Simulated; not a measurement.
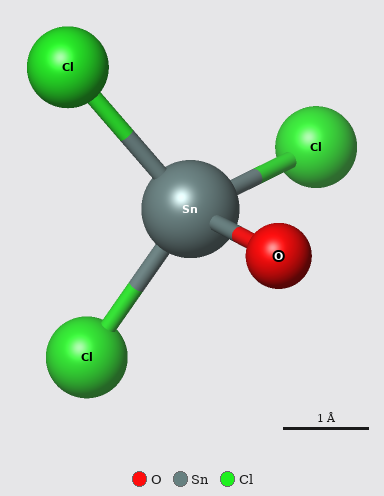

**Figure 1.** The structure as given in the input (ball-and-stick view, seen at a tilt). Sticks mark near contacts. Bond lengths as drawn: Cl–Sn 2.28 to 2.30 Å and O–Sn 1.93 Å.

## Geometry relaxation, with input and output: SnCl$_{3}$O

The run: geometry relaxation of SnCl$_{3}$O, multiplicity 2. Method and program: PBE0/def2-SVP, UKS, core potentials def2-SVP.

Figures and captions count atoms from 1; the log counts them from 0 in places.

**Input file**
```yaml
crystal:
  periodic: [false, false, false]
  atoms:
    - {symbol: O, position_ang: [-0.674300, 0.477500, 1.363600]}
    - {symbol: Sn, position_ang: [0.251900, -0.201000, -0.189900]}
    - {symbol: Cl, position_ang: [1.931200, -1.529700, 0.595300]}
    - {symbol: Cl, position_ang: [-1.175400, -1.411300, -1.519500]}
    - {symbol: Cl, position_ang: [1.105000, 1.525900, -1.439200]}
basis:
  gaussian:
    orbitals: def2-SVP
magnetization:
  spin_polarized: true
  initial_magnetization: 1
hamiltonian:
  xc: pbe0
relax: {}
```

Run on 1 thread of Arm Neoverse N1, 24 GiB of memory available, shared host.

Launched with:
```bash
dft run in.yaml --threads 1 --pin off --max-ram 3480MiB --events-out events.jsonl --progress --plain --runs-dir runs
```

**Output**
```
The last accepted step is kept in runs//last_step.txt (removed where the run ends without a failure and the disk answers)
Functional definition: PBE0
  name "PBE0"
  parameter a = 0.25
  parameter kappa = 0.804
  parameter beta = 0.06672455060314922
  exchange = (1 - a)*pbe_x(kappa = kappa, mu = beta*pi^2/3) + a*exact_x
  correlation = pbe_c(beta = beta)
1012 factors; integrals over basis functions are off by at most 2.2e-4 eV
mean field evaluation 1: about -45405.2684 eV, gradient 4.9e1 eV
mean field evaluation 2: about -45208.7824 eV, gradient 1.4e2 eV
mean field evaluation 4: about -45419.4122 eV, gradient 9.0e0 eV
mean field evaluation 8: about -45419.8552 eV, gradient 3.5e-1 eV
mean field evaluation 16: about -45419.9018 eV, gradient 2.5e-2 eV
mean field evaluation 32: about -45419.9079 eV, gradient 1.0e-5 eV
mean field -45419.90785257 eV, -1669.1508268626 hartree, gradient 5.9e-8 eV, S^2 0.754000; 2 other end points of the search recorded, 0 dependent functions left out
the calculation of the forces begins
reference -45419.90787852 eV, -1669.1508278164 hartree; 41, 40 occupied and 53, 54 virtual orbitals, 1012 factors
relax step   1: F+E_penalty+E_count = -45419.90785257 eV  Δ(F+E_penalty+E_count) = +0.000e0 eV  max|allowed force component| = 1.313e0 eV/Å  Δτ_max = 0.0000 Å  (193 SCF iters, accepted)
these checks for a lower state are left out or cut short: starts, cluster_reference, orbital_swaps, neighbouring_geometries, increment
1012 factors; integrals over basis functions are off by at most 2.2e-4 eV
mean field evaluation 64: about -45419.9779 eV, gradient 1.7e-5 eV
mean field -45419.97790319 eV, -1669.1534011754 hartree, gradient 4.3e-8 eV, S^2 0.754876; 0 other end points of the search recorded, 0 dependent functions left out
the calculation of the forces begins
reference -45419.97792909 eV, -1669.1534021274 hartree; 41, 40 occupied and 53, 54 virtual orbitals, 1012 factors
relax step   2: F+E_penalty+E_count = -45419.97790319 eV  Δ(F+E_penalty+E_count) = -7.005e-2 eV  max|allowed force component| = 2.265e-1 eV/Å  Δτ_max = 0.0439 Å  (137 SCF iters, accepted)
these checks for a lower state are left out or cut short: starts, cluster_reference, orbital_swaps, neighbouring_geometries, increment
1012 factors; integrals over basis functions are off by at most 2.2e-4 eV
mean field evaluation 96: about -45419.9804 eV, gradient 1.3e-6 eV
mean field -45419.98035481 eV, -1669.1534912709 hartree, gradient 3.4e-8 eV, S^2 0.754931; 0 other end points of the search recorded, 0 dependent functions left out
the calculation of the forces begins
reference -45419.98038069 eV, -1669.1534922219 hartree; 41, 40 occupied and 53, 54 virtual orbitals, 1012 factors
relax step   3: F+E_penalty+E_count = -45419.98035481 eV  Δ(F+E_penalty+E_count) = -2.452e-3 eV  max|allowed force component| = 1.536e-2 eV/Å  Δτ_max = 0.0082 Å  (142 SCF iters, accepted)
these checks for a lower state are left out or cut short: starts, cluster_reference, orbital_swaps, neighbouring_geometries, increment
1012 factors; integrals over basis functions are off by at most 2.2e-4 eV
mean field -45419.97974137 eV, -1669.1534687272 hartree, gradient 3.3e-9 eV, S^2 0.754916; 0 other end points of the search recorded, 0 dependent functions left out
the calculation of the forces begins
reference -45419.97976724 eV, -1669.1534696779 hartree; 41, 40 occupied and 53, 54 virtual orbitals, 1012 factors
relax step   4: F+E_penalty+E_count = -45419.97974137 eV  Δ(F+E_penalty+E_count) = +6.134e-4 eV  max|allowed force component| = 2.057e-2 eV/Å  Δτ_max = 0.0227 Å  (123 SCF iters, rejected (line search))
these checks for a lower state are left out or cut short: starts, cluster_reference, orbital_swaps, neighbouring_geometries, increment
1012 factors; integrals over basis functions are off by at most 2.2e-4 eV
mean field evaluation 128: about -45419.9804 eV, gradient 9.0e-5 eV
mean field -45419.98036857 eV, -1669.1534917765 hartree, gradient 8.4e-8 eV, S^2 0.754935; 0 other end points of the search recorded, 0 dependent functions left out
the calculation of the forces begins
reference -45419.98039445 eV, -1669.1534927275 hartree; 41, 40 occupied and 53, 54 virtual orbitals, 1012 factors
relax step   5: F+E_penalty+E_count = -45419.98036857 eV  Δ(F+E_penalty+E_count) = -1.376e-5 eV  max|allowed force component| = 2.490e-4 eV/Å  Δτ_max = 0.0017 Å  (126 SCF iters, accepted)
1012 factors; integrals over basis functions are off by at most 2.2e-4 eV
mean field evaluation 160: about -45419.9783 eV, gradient 2.3e-2 eV
```

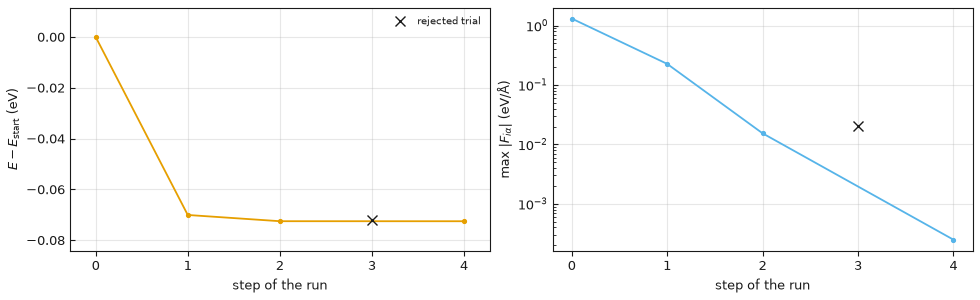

**Figure 2.** Progress of the relaxation, step by step (the first geometry is step 0 here and step 1 in the log).

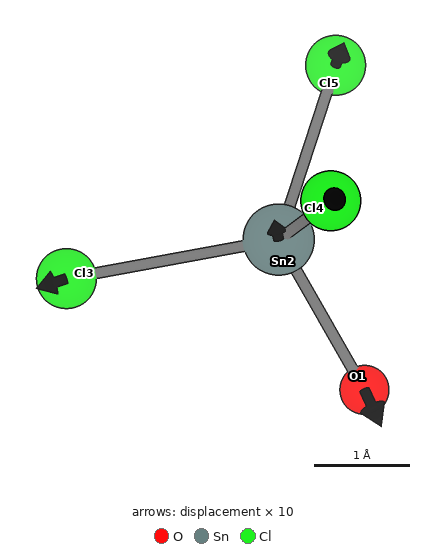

**Figure 3.** The starting structure with the displacements as black arrows, magnified 10 times (ball-and-stick view, seen at an oblique angle). The two geometries are laid on each other by the best rigid fit. After 4 geometry steps the energy has fallen by 0.073 eV. The largest force component goes from 1.3 to 0.00025 eV/Å. The line search rejected the trial step at point 3 (counted from 0) and went back. O1 moves most after the best rigid fit: 0.046 Å. By element the largest moves are O 0.046 Å, Cl 0.035 Å, Sn 0.024 Å. Among the contacts that change: O1–Sn2 1.932 → 2.001 Å, Sn2–Cl3 2.281 → 2.315 Å, Sn2–Cl4 2.296 → 2.317 Å. (Atoms are counted from 1 in the order of the input.)

```
mean field -45419.98036857 eV, -1669.1534917765 hartree, gradient 8.4e-8 eV, S^2 0.754935; 3 other end points of the search recorded, 0 dependent functions left out
the calculation of the forces begins
reference -45419.98039445 eV, -1669.1534927275 hartree; 41, 40 occupied and 53, 54 virtual orbitals, 1012 factors
Total energy: -45419.98039445 eV, -1669.1534927275 hartree
Atom 0 at    -0.694380     0.491385     1.402942 Å, force    -0.000249    -0.000012     0.000199 eV/Å
Atom 1 at     0.258491    -0.205801    -0.212127 Å, force    -0.000123     0.000127     0.000150 eV/Å
Atom 2 at     1.955706    -1.547939     0.612288 Å, force     0.000179    -0.000035    -0.000128 eV/Å
Atom 3 at    -1.197598    -1.426940    -1.537204 Å, force     0.000137     0.000157    -0.000039 eV/Å
Atom 4 at     1.116181     1.550695    -1.455599 Å, force     0.000057    -0.000237    -0.000182 eV/Å
Dipole moment:     0.042156    -0.030338    -0.090883 e Å
```

**Trajectory as extended XYZ (Å, eV, eV/Å), 5 frames, from step=1 to step=5**
```
5
Properties=species:S:1:pos:R:3:forces:R:3 step=1 energy=-45419.90785
O    -0.6743    0.4775    1.3636   -0.7636   0.5592   1.3127
Sn    0.2519   -0.2010   -0.1899    0.4333  -0.3041  -1.1507
Cl    1.9312   -1.5297    0.5953    0.4507  -0.3560   0.2484
Cl   -1.1754   -1.4113   -1.5195   -0.2612  -0.2070  -0.2138
Cl    1.1050    1.5259   -1.4392    0.1409   0.3079  -0.1966
5
Properties=species:S:1:pos:R:3:forces:R:3 step=2 energy=-45419.97790
O    -0.6911    0.4897    1.4023   -0.0779   0.0565   0.1293
Sn    0.2553   -0.2035   -0.2080    0.1574  -0.1171  -0.2265
Cl    1.9598   -1.5517    0.6182   -0.1111   0.0879  -0.0526
Cl   -1.2020   -1.4289   -1.5422    0.0791   0.0680   0.0777
Cl    1.1164    1.5559   -1.4599   -0.0475  -0.0953   0.0720
5
Properties=species:S:1:pos:R:3:forces:R:3 step=3 energy=-45419.98035
O    -0.6934    0.4910    1.4042   -0.0071   0.0049   0.0082
Sn    0.2577   -0.2052   -0.2115    0.0121  -0.0090  -0.0154
Cl    1.9551   -1.5478    0.6128   -0.0040   0.0034  -0.0017
Cl   -1.1968   -1.4268   -1.5385    0.0013   0.0028   0.0046
Cl    1.1158    1.5502   -1.4567   -0.0022  -0.0023   0.0042
5
Properties=species:S:1:pos:R:3:forces:R:3 step=4 energy=-45419.97974 accepted=F
O    -0.7079    0.5011    1.3900    0.0156  -0.0127   0.0206
Sn    0.2624   -0.2087   -0.2093   -0.0086   0.0063  -0.0066
Cl    1.9648   -1.5540    0.6004   -0.0151   0.0118   0.0091
Cl   -1.2005   -1.4306   -1.5260    0.0052  -0.0011  -0.0114
Cl    1.1197    1.5535   -1.4449    0.0029  -0.0043  -0.0116
5
Properties=species:S:1:pos:R:3:forces:R:3 step=5 energy=-45419.98037
O    -0.6944    0.4914    1.4029   -0.0002   0.0000   0.0002
Sn    0.2585   -0.2058   -0.2121   -0.0001   0.0001   0.0001
Cl    1.9557   -1.5479    0.6123    0.0002   0.0000  -0.0001
Cl   -1.1976   -1.4269   -1.5372    0.0001   0.0002   0.0000
Cl    1.1162    1.5507   -1.4556    0.0001  -0.0002  -0.0002
```

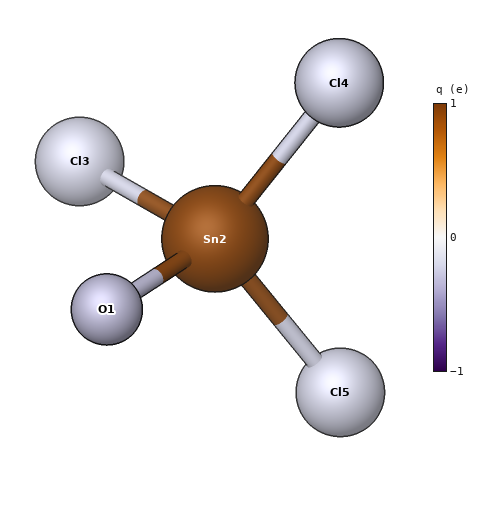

**Figure 4.** Mulliken charges, as the colour of each atom (ball-and-stick view, seen at a tilt; atoms are numbered from 1 in the order of the input). By element: O −0.30, Sn +0.96 and Cl −0.22 e.

**Results in brief**

| quantity | value |
| --- | --- |
| outcome | converged |
| total energy | −1669.153493 hartree |
| basis functions | 94 |
| largest force | 0.000 eV/Å |
| ⟨S²⟩ | 0.755 |
| SCF solution under orbital rotations | stable |
| dipole moment | 0.50 D |
| wall time | 5.8 min |
| peak memory | 0.41 GiB |
